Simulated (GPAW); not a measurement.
# A GW run on CdBr2 (2H monolayer) in GPAW, with inputs changed

A base run on CdBr2 (2H monolayer), then changed inputs.

Program: GPAW 26.7.0. Level of theory: LDA and many-body steps on it, plane waves. Results are calculated unless marked as measured.

### Step 1. The starting structure

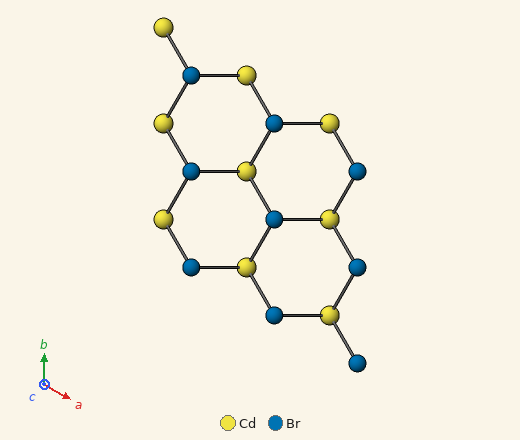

The cell as given, from above (cadmium yellow, bromine blue). 3×3×1 cells are drawn.

The cell holds 3 atoms: 1 Cd and 2 Br. Its edges and angles: a = 3.761 Å, b = 3.761 Å, c = 14.400 Å, α = 90.0°, β = 90.0°, γ = 120.0°. Vacuum lies along c.

As a file:

```xyz
3
Lattice="3.7614 0.0000 0.0000 -1.8807 3.2575 0.0000 0.0000 0.0000 14.4000" Properties=species:S:1:pos:R:3
Cd    0.0000    2.1717    7.2000
Br    1.8807    1.0858    8.9052
Br    1.8807    1.0858    5.4948
```

The structure was relaxed with LDA. The runs that relaxed it are not among those shown.

### Step 2. Base

This step: GPAW 26.7.0; G0W0 on LDA, plane waves, PAW.

Now the one-shot GW correction: screening in the RPA, then the self-energy of the levels asked for.

run.py

```python
import json
import numpy as np
from gpaw.mpi import world
from gpaw.response.g0w0 import G0W0

gw = G0W0('full.gpw',
    filename='gw',
    kpts=[0],
    bands=(11, 15),
    ecut=24,
    nbands=47,
    truncation='2D',
    integrate_gamma='sphere',
    q0_correction=True,
    frequencies={'type': 'nonlinear', 'domega0': 0.15, 'omega2': 15.0},
    eta=0.1,
    nblocksmax=True)
gw.calculate()
res = {mode: {k: v for k, v in r.items() if k != 'sigma_eskwn'}
       for mode, r in gw.all_results.items()}

if world.rank == 0:
    with open('result.json', 'w') as f:
        json.dump(res, f, default=lambda x: x.tolist())
```

Started as:

```
mpirun -n 8 gpaw python run.py
```

Numbers of over 12 decimals in the logs are rounded to 6 here.

The log of the run:

```text
Using integrator: PointIntegrator
NonLinearFrequencyDescriptor(from 0.000 to 36.995 eV, 123 points)
Nonperiodic BCs:  [False False  True]
Using integrator: PointIntegrator
NonLinearFrequencyDescriptor(from 0.000 to 36.995 eV, 123 points)
Nonperiodic BCs:  [False False  True]
Applying analytical 2D correction to W:
    Evaluating Gamma point contribution to W on a 17x17x1 grid
  ___  _ _ _
 |   || | | |
 | | || | | |
 |__ ||_____|
 |___|

BZ k-points: Symmetries present (total): 12

  [... matrices ...]
81 k-points: 9 x 9 x 1 Monkhorst-Pack grid
12 k-points in the irreducible part of the Brillouin zone
       k-points in crystal coordinates                weights
   0:     0.00000000    0.00000000    0.00000000          1/81
   1:     0.11111111    0.00000000    0.00000000          6/81
   2:     0.22222222   -0.11111111    0.00000000          6/81
   3:     0.22222222    0.00000000    0.00000000          6/81
   4:     0.33333333   -0.11111111    0.00000000         12/81
   5:     0.33333333    0.00000000    0.00000000          6/81
   6:     0.33333333    0.33333333    0.00000000          2/81
   7:     0.44444444   -0.22222222    0.00000000          6/81
   8:     0.44444444   -0.11111111    0.00000000         12/81
   9:     0.44444444    0.00000000    0.00000000          6/81
          ...
  11:     0.44444444    0.44444444    0.00000000          6/81

Distributing spins, k-points and bands (1 x 1 x 4) over 2 processes
Number of blocks: 4

Quasi particle states:
k-points (IBZ indices): [0]
Band range: (11, 15)
  [... matrices ...]
Computational parameters:
Plane wave cut-off: 24 eV
Number of bands: 47
Coulomb cutoff: 2D
Broadening: 0.1 eV

fxc modes: GW
Kernel: RPA
Using full-frequency real axis integration
Summing all q:

Calculating screened Coulomb potential
2D Coulomb truncation
NonLinearFrequencyDescriptor(from 0.000 to 36.995 eV, 123 points)
Removing empty qpoint cache files...

Calculating chi0 body with:
    Ground state adapter containing:
    Number of spins: 1
    Number of kpoints: 81
    Number of irreducible kpoints: 12
    Number of completely occupied states: 13
    Number of partially occupied states: 13
    Occupied states memory: 5.712890625 M / cpu

    Linear response parametrization:
    q_c: [0.0, 0.0, 0.0]
    Number of frequency points: 123
    Planewave cutoff: 24.0
    Number of bands: 47
    Number of planewaves: 53
    Broadening (eta): 0.1
    comm.size: 8
    kncomm.size: 2
    blockcomm.size: 4

    Memory estimate of potentially large arrays:
        chi0_wGG: 1.318005 M / cpu
Integrating chi0 body.

Symmetries of q_c:
    Direct symmetries (Uq -> q): 12
    Indirect symmetries (TUq -> q): 12
In total 24 allowed symmetries.

  [... matrices ...]
12 groups of equivalent kpoints. 85.185185% reduction.

Integral kind: spectral function
Integrating chi0 head and wings.

Symmetries of q_c:
    Direct symmetries (Uq -> q): 12
    Indirect symmetries (TUq -> q): 12
In total 24 allowed symmetries.

  [... matrices ...]
12 groups of equivalent kpoints. 85.185185% reduction.

Integral kind: spectral function wings

Calculating chi0 body with:
    Ground state adapter containing:
    Number of spins: 1
    Number of kpoints: 81
    Number of irreducible kpoints: 12
    Number of completely occupied states: 13
    Number of partially occupied states: 13
    Occupied states memory: 5.712890625 M / cpu

[... the further q-points ...]

Results:
f:      Occupation numbers
eps:     KS-eigenvalues [eV]
vxc:     KS vxc [eV]
exx:     Exact exchange [eV]
sigma:   Self-energies [eV]
dsigma:  Self-energy derivatives
Z:       Renormalization factors
qp:      QP-energies [eV]

k-point 0 (0): (0.000, 0.000, 0.000)                GW
band       f     eps     vxc     exx   sigma  dsigma       Z      qp
                                                                   GW
  11   1.000  -2.868 -17.565 -20.632   2.484  -0.263   0.792  -3.330
  12   1.000  -2.868 -17.565 -20.632   2.484  -0.263   0.792  -3.330
  13   0.000  -0.301 -13.721  -9.536  -1.804  -0.202   0.832   1.680
  14   0.000   2.725 -10.264  -5.835  -2.296  -0.201   0.833   4.501
```

The job ended after 42 s (8 MPI ranks of Arm Neoverse V1, shared host; peak memory 2.4 GiB).

Numbers from this step:

| Quantity | Value |
| --- | --- |
| G0W0 gap on the points computed | 5.010 eV |
| least direct G0W0 gap on the computed points | 5.010 eV |
| Z at the valence top | 0.7918 |
| Z at the conduction bottom | 0.8322 |
| starting gap on the mesh | 2.567 eV |
| k of the valence top | 0, 0, 0 |
| k of the conduction bottom | 0, 0, 0 |

The gap on the mesh goes from 2.57 eV to 5.01 eV, a correction of +2.44 eV.

### Step 3. Bands and relbands together

run.py: that of step 2 with these lines changed.

```diff
@@ -9,4 +9,4 @@
     bands=(11, 15),
-    ecut=24,
-    nbands=47,
+    ecut=32,
+    nbands=72,
     truncation='2D',
@@ -16,3 +16,4 @@
     eta=0.1,
-    nblocksmax=True)
+    nblocksmax=True,
+    relbands=(-1, 1))
 gw.calculate()
```

Started as:

```
mpirun -n 8 gpaw python run.py
```

The log of the run:

```text
Using integrator: PointIntegrator
NonLinearFrequencyDescriptor(from 0.000 to 45.173 eV, 135 points)
Nonperiodic BCs:  [False False  True]
Using integrator: PointIntegrator
NonLinearFrequencyDescriptor(from 0.000 to 45.173 eV, 135 points)
Nonperiodic BCs:  [False False  True]

--- the script ended with ---
ValueError: Use bands or relbands!
```

Run time: 13 s. Hardware: 8 MPI ranks; peak memory 1.3 GiB.

The run stopped with an error after 13 s.

The program's words: ValueError: Use bands or relbands!

The fault put into this input: bands and relbands together.

### Step 4. Side by side

Times are wall times on 8 MPI ranks of Arm Neoverse V1, shared host, good to a factor of about two.

| run | mesh | bands | screening cutoff (eV) | DFT gap (eV) | gap on the mesh (eV) | direct (eV) | time |
| --- | --- | --- | --- | --- | --- | --- | --- |
| base | 9×9×1 | 47 | 24 | 2.567 | 5.010 | 5.010 | 42 s |

### Step 5. Summary of results

- base: 5.010 eV
- known limits: not at the basis limit; no spin-orbit coupling

In words: Bands and cutoff are finite, so the gap is not at the basis limit. The miss can reach some tenths of an eV and take either sign; the mesh is an error of its own. These stock PAW sets were not made for GW; the filled d or f shell of Br lies in the frozen core, which bears on start and correction. In the G0W0 run levels were corrected at 1 k point alone, so a gap called «on the mesh» is the least over those, and an edge elsewhere would be missed. Mesh or cutoff lie under what a gap needs, so these runs test behaviour and cost; their gaps are not to be quoted. The many-body steps are scalar-relativistic: spin-orbit coupling is not in them.

[Paths, hosts, dates, memory and timing lines, banners, echoed tables and standing remarks are left out of the program output.]

[Logs are printed without paths, hosts, clocks, repeated set-up lines and the standing remarks that a program may print on its own settings, such as how far it seeks lower states.]

[Runs of the session that timed out or met a known fault of the program may be left out.]

[Hosts, paths, dates, database ids (printed as entryN), source tags and the programs' standing remarks are cut or masked in the printed files.]
